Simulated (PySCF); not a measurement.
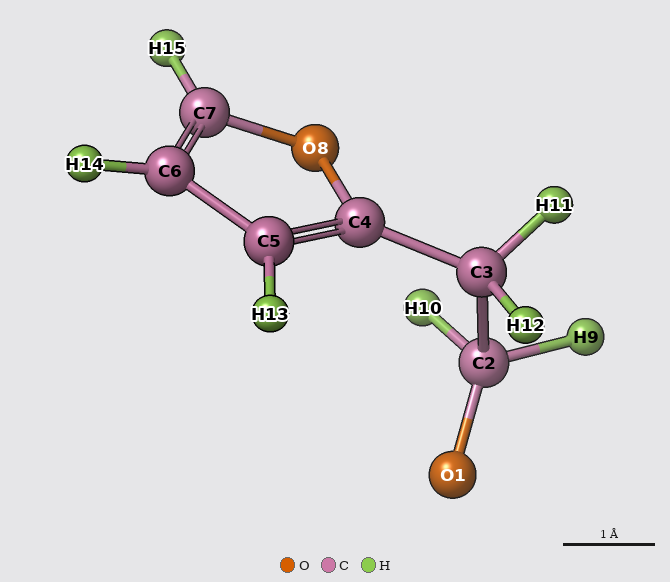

The view is orthographic, and the bar gives the scale. The species has charge −1 and is a spin singlet. Geometry: a frame of a GFN2-xTB molecular-dynamics simulation, not a minimum.

Reconstruct the coordinates (Å) as seen: x to the right, y up, z towards the viewer, origin at the mean of the atomic positions.

```xyz
15
C6H7O2
O    1.06  -2.51  -0.85
C    1.40  -1.27  -1.09
C    1.38  -0.28   0.27
C    0.04   0.27   0.28
C   -0.96   0.06   1.24
C   -2.06   0.84   0.95
C   -1.67   1.48  -0.20
O   -0.45   1.09  -0.70
H    2.52  -0.99  -1.55
H    0.73  -0.67  -1.81
H    2.18   0.46   0.03
H    1.86  -0.86   1.03
H   -0.95  -0.73   1.96
H   -2.99   0.92   1.35
H   -2.09   2.19  -0.91
```

The PBE0/pcSseg-1 NMR shielding run behind this (15 atoms in its input) needed 20 s of wall time on one thread (processor not recorded).
